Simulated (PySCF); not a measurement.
# C₄H₉BOSi: what the fields show

Input file:

```
{"job": {"kind": "nmr", "xc": "PBE0", "basis": "pcSseg-1"}, "charge": 0, "multiplicity": 1}
B      0.075044     2.052449    -1.144631
Si    -0.334770     0.329792    -0.334878
C     -1.982899     0.126712     0.616556
C      0.130890    -1.327680    -1.251147
O      1.207554    -1.605447    -0.339860
C      1.122941    -0.561587     0.547469
C      1.904079    -0.402771     1.606055
H      0.081341     3.021688    -0.491587
H      0.360605     2.171671    -2.271076
H     -2.071074     0.882771     1.391131
H     -2.833408     0.241829    -0.050261
H     -2.060863    -0.846936     1.091008
H      0.529479    -1.256260    -2.265757
H     -0.587080    -2.150404    -1.225632
H      2.670269    -1.115409     1.862201
H      1.780293     0.448525     2.248999
```

Launched as:

```sh
OMP_NUM_THREADS=1 python probes_run.py task.json out
```

Geometry: GFN2-xTB.

Theory: PBE0/pcSseg-1, SCF density, gas phase, non-relativistic (PySCF 2.14.0).

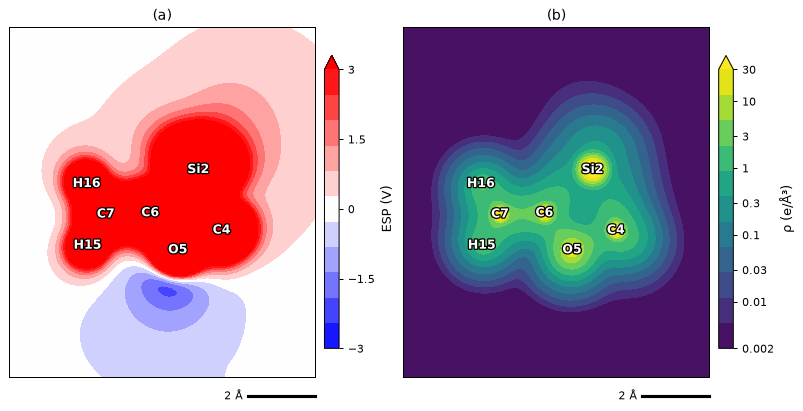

Figure 1. (a) electrostatic potential; (b) electron density on the plane of atoms Si2, C6 and C7.

Q: What does the map show?

A: The plane passes through Si, C, O and H nuclei.
C–C (1.33 Å): the density is about 2.3 e/Å³ at the midpoint.
C–O (1.37 Å): ρ at the midpoint is about 2.3 e/Å³, with its minimum of 2 e/Å³ about 0.5 Å from C.
C–Si (1.92 Å): the density is about 0.86 e/Å³ at the midpoint.
C–H (1.07 Å): ρ is about 2 e/Å³ halfway.
C–O (1.44 Å): the density is about 2 e/Å³ at the midpoint, with its minimum of 1.7 e/Å³ about 0.5 Å from C.
In this plane, outside the dense part of the molecule, the potential is most negative (−2.0 V) near O5.

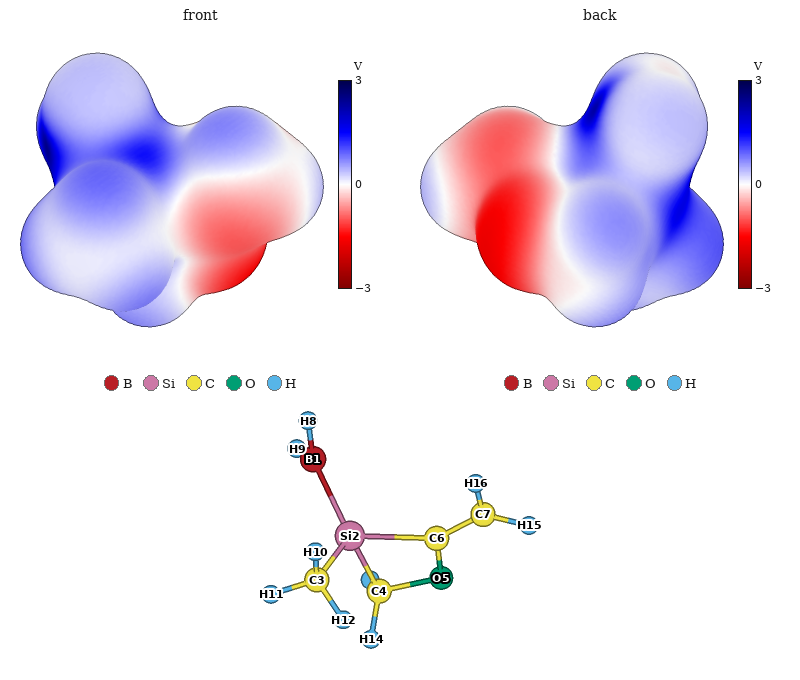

Figure 2. The molecular electrostatic potential painted on the density surface at 0.002 e/bohr³, seen from the front and from behind; the colour scale runs from red (negative) to blue (positive). The bare structure is drawn below in the same view.

Q: Which sites attract a positive test charge, and which a negative one?

A: A positive charge is drawn to the negative regions and a negative charge to the positive ones. The most negative region (about −1.6 V) lies over O5, the most positive (about +2.2 V) over B1. O5 is a likely acceptor of a hydrogen bond.

Q: What dipole moment does the calculation give?

A: Its dipole moment is 2.79 D.

The PBE0/pcSseg-1 NMR shielding run behind this (16 atoms in its input) needed 1.8 min of wall time on one thread of Intel Xeon at 2.5 GHz, with a peak memory of 0.78 GiB. The host was shared with other jobs.
